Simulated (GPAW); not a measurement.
# Eigenchannels: Cu chain with one O atom in line

The transmission of a Cu chain with one O atom in line is taken apart here into eigenchannels, independent ways through the junction (PBE in GPAW, DZP basis). They are numbered by size at each energy, so that one number can stand for different waves at different energies. The atoms stand where they were built, without relaxation. Both spins are treated alike.

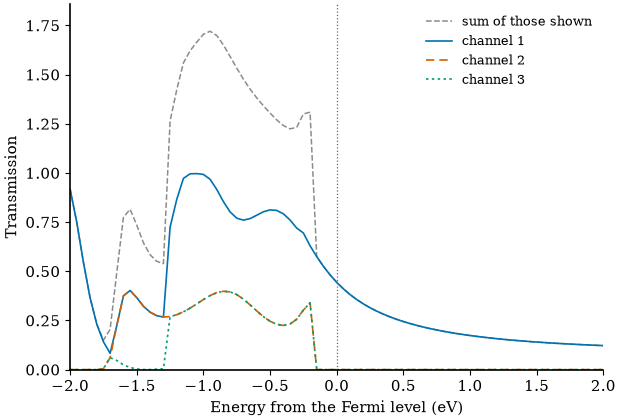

At the Fermi level channel 1, channel 2 and channel 3 pass 0.44, 0.00 and 0.00 of an electron wave for each spin; at low temperature practically all the current takes one of them. In this window channel 2 passes more than a tenth only between −1.65 and −0.20 eV. The leads are straight, evenly spaced chains, which a free chain of such atoms needn't be.

Unless a measurement is named, the values are calculated.

Measured cost: 44 s on 1 thread of Arm Neoverse V2, shared host (GPAW, transmission, PBE, LCAO, Cu10O, 11 atoms, k-mesh 1×1×3, basis dzp, transverse mesh 1×1).
